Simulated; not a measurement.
# BrH6NSi2: rigid scan of one bond length, by script

How does the energy of BrH6NSi2 change as one bond is stretched? Aim: a rigid scan of one bond length, for BrH6NSi2, run from a script. SMILES: N[SiH]([SiH3])Br.

Computed with the Python package of the program. Level of theory: Hartree-Fock/def2-SVP.

## 1. The system

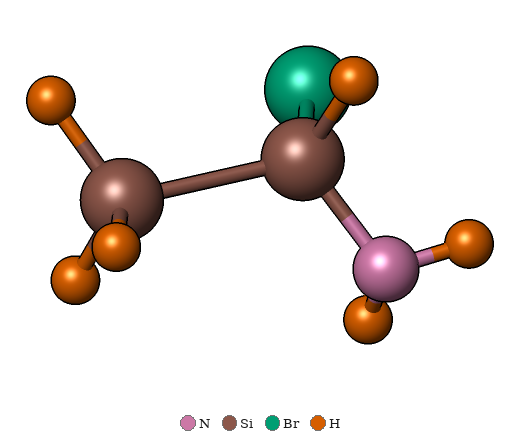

The starting structure, viewed from a chosen angle; nitrogen pink, silicon brown, bromine teal, hydrogen orange.

The script holds or builds the structure itself.

## 2. The script

scan_brh6nsi2.py reads:

```python
"""Stretching a bond of BrH6NSi2, the rest held rigid."""

import dft as az
import matplotlib.pyplot as plt
import numpy as np

geometry_ang = [
    ("N", [-0.4095, 1.7299, 0.1376]),
    ("Si", [-0.4307, 0.1307, 0.5928]),
    ("Si", [1.0655, -1.1837, -0.5604]),
    ("Br", [-2.418, -0.5675, 0.2413]),
    ("H", [-0.8546, 1.8433, -0.8258]),
    ("H", [-1.1046, 2.2885, 0.7336]),
    ("H", [-0.1435, 0.1338, 2.0558]),
    ("H", [1.0443, -2.5874, -0.112]),
    ("H", [0.8381, -1.1193, -1.9699]),
    ("H", [2.4961, -0.7193, -0.29]),
]
molecule = az.Crystal.molecule()
for symbol, xyz in geometry_ang:
    molecule = molecule.atom(symbol, xyz)

symbols = [site.symbol for site in molecule.cartesian_sites]
start = np.array([site.position_ang for site in molecule.cartesian_sites])
axis = (start[7] - start[2]) / np.linalg.norm(start[7] - start[2])
moving = [7]
lengths, energies = [1.297, 1.356, 1.415, 1.474, 1.533, 1.592, 1.651, 1.739], []
for length in lengths:
    xyz = start.copy()
    xyz[moving] += (length - np.linalg.norm(start[7] - start[2])) * axis
    point = az.Crystal.molecule()
    for symbol, place in zip(symbols, xyz):
        point = point.atom(symbol, place.tolist())
    setup = (
        point.calculation()
        .basis(gaussian="def2-SVP")  # atom-centred Gaussian functions
        .functional("hf")
    )
    r = setup.run(threads=1).report
    energies.append(r["free_energy_ev"])
    print(f"r = {length:6.3f} A  E = {energies[-1]:.5f} eV  <S^2> = {abs(r['mean_field']['state']['spin_squared']):.3f}")

# quartic fit about the minimum
fit = np.polynomial.Polynomial.fit(lengths, np.array(energies) - min(energies), 4).convert()
roots = [r.real for r in fit.deriv().roots() if abs(r.imag) < 1e-9 and fit.deriv(2)(r.real) > 0]
r_e = min(roots, key=lambda r: abs(r - lengths[int(np.argmin(energies))]))
print(f"minimum of the fit at {r_e:.4f} A, force constant {fit.deriv(2)(r_e):.2f} eV/A^2")
plt.figure(figsize=(4.5, 3))
plt.plot(lengths, np.array(energies) - min(energies), "o-")
plt.xlabel("bond length (A)")
plt.ylabel("E - E(min) (eV)")
plt.tight_layout()
plt.savefig("scan.png", dpi=100)
```

## 3. The calls as engine input

The engine receives this input (first run):

```yaml
crystal:
  periodic: [false, false, false]
  atoms:
    - { symbol: "N", position_ang: [-0.4095, 1.7299, 0.1376] }
    - { symbol: Si, position_ang: [-0.4307, 0.1307, 0.5928] }
    - { symbol: Si, position_ang: [1.0655, -1.1837, -0.5604] }
    - { symbol: Br, position_ang: [-2.418, -0.5675, 0.2413] }
    - { symbol: H, position_ang: [-0.8546, 1.8433, -0.8258] }
    - { symbol: H, position_ang: [-1.1046, 2.2885, 0.7336] }
    - { symbol: H, position_ang: [-0.1435, 0.1338, 2.0558] }
    - { symbol: H, position_ang: [1.0468423322477562, -2.419066425652106, -0.1657727254666922] }
    - { symbol: H, position_ang: [0.8381, -1.1193, -1.9699] }
    - { symbol: H, position_ang: [2.4961, -0.7193, -0.29] }
basis:
  gaussian:
    orbitals: def2-SVP
hamiltonian:
  xc: hf
```

## 4. Running it

Command:

```sh
python scan_brh6nsi2.py
```

Standard output:

```text
r =  1.297 A  E = -87286.38564 eV  <S^2> = 0.000
r =  1.356 A  E = -87286.64147 eV  <S^2> = 0.000
r =  1.415 A  E = -87286.78214 eV  <S^2> = 0.000
r =  1.474 A  E = -87286.83228 eV  <S^2> = 0.000
r =  1.533 A  E = -87286.81172 eV  <S^2> = 0.000
r =  1.592 A  E = -87286.73642 eV  <S^2> = 0.000
r =  1.651 A  E = -87286.61906 eV  <S^2> = 0.000
r =  1.739 A  E = -87286.38704 eV  <S^2> = 0.000
minimum of the fit at 1.4839 A, force constant 19.44 eV/A^2
```

It took 21 s on 1 thread of Arm Neoverse V1, shared host; peak memory 0.33 GiB.

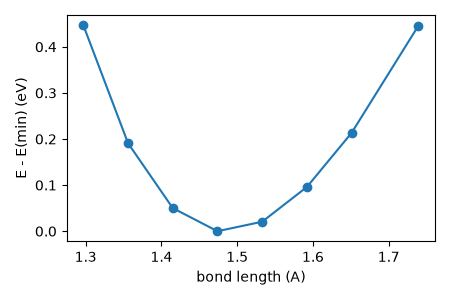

scan.png, as the script drew it.

## 5. Inputs of later runs

The engine's inputs for some of the other runs:

Run 2, against run 1:

```diff
@@ -11 +11 @@
-    - { symbol: H, position_ang: [1.0468423322477562, -2.419066425652106, -0.1657727254666922] }
+    - { symbol: H, position_ang: [1.0459936025658885, -2.475262739540675, -0.14782129200681152] }
```

Run 7, against run 1:

```diff
@@ -11 +11 @@
-    - { symbol: H, position_ang: [1.0468423322477562, -2.419066425652106, -0.1657727254666922] }
+    - { symbol: H, position_ang: [1.04174995415655, -2.756244308983521, -0.058064124707408446] }
```

Run 8, against run 1:

```diff
@@ -11 +11 @@
-    - { symbol: H, position_ang: [1.0468423322477562, -2.419066425652106, -0.1657727254666922] }
+    - { symbol: H, position_ang: [1.040484052258171, -2.8400625398681667, -0.03128910530962038] }
```

## 6. The engine's runs

From the records of these 8 runs:

```
run  distance (Å)  energy from run 4 (eV)  SCF cycles  CPU time (s)
  1          1.30                  0.4466          12           2.4
  2          1.36                  0.1908          12           2.4
  3          1.42                  0.0501          12           2.4
  4          1.47                  0.0000          12           2.4
  5          1.53                  0.0206          12           2.4
  6          1.59                  0.0959          12           2.4
  7          1.65                  0.2132          12           2.4
  8          1.74                  0.4452          12           2.4
```

## 7. Results

| quantity | value |
| --- | --- |
| bond length at the fit's minimum | 1.4839 Å |
| runs compared | 8 |
| range of energy | 0.447 eV |
| lowest point, distance (Å) | 1.47 |

In words: The lowest point, at 1.47, lies inside the range. The ends stand 0.447 and 0.445 eV above it. The distance scanned is the script's pair 2, 7. What to keep in mind:
- The rest of the molecule is held rigid at a force-field or estimated start geometry, and the basis set is modest; single-reference methods fail as a bond breaks.
- The orbitals are restricted, so S² is zero by construction.
